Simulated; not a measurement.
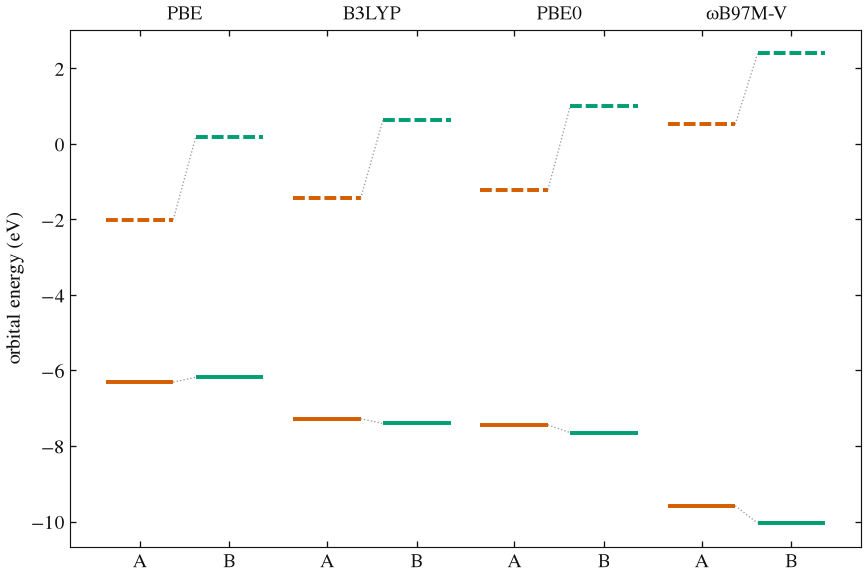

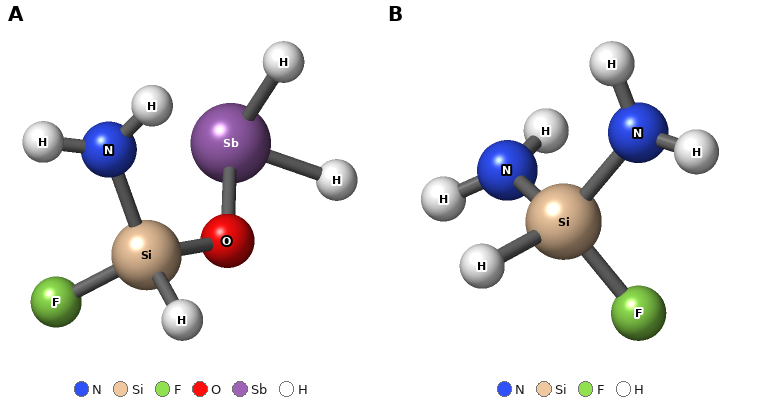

One change: A, SiSbNH₅OF (SMILES N[Si@@H](F)[O][SbH2]), becomes B, SiN₂H₅F (SMILES N[SiH](N)F). SbH₂O (bound through O) on Si is replaced by NH₂. HOMO (solid) and LUMO (dashed) computed in def2-TZVPP at PBE0-D4/def2-TZVP geometries, both minima by their frequencies, gas phase. Empty levels above zero depend strongly on the basis.

> What does the change do to HOMO and LUMO?

PBE: the HOMO rises by 0.13 eV, the LUMO rises by 2.19 eV, and the separation goes from 4.30 to 6.36 eV. B3LYP: the HOMO falls by 0.13 eV, the LUMO rises by 2.09 eV, and the separation goes from 5.83 to 8.05 eV. PBE0: the HOMO falls by 0.21 eV, the LUMO rises by 2.23 eV, and the separation goes from 6.23 to 8.67 eV. ωB97M-V: the HOMO falls by 0.46 eV, the LUMO rises by 1.88 eV, and the separation goes from 10.10 to 12.45 eV.

> Do the functionals agree on the effect?

Not on every direction; the HOMO shift lies between −0.46 and 0.13 eV and the LUMO shift between 1.88 and 2.23 eV, while the separations themselves differ by up to 6.1 eV between functionals.

Known limits of this run: core potentials past krypton; spin-orbit coupling is left out, and with Sb it can shift these values; one conformer of each flexible molecule.
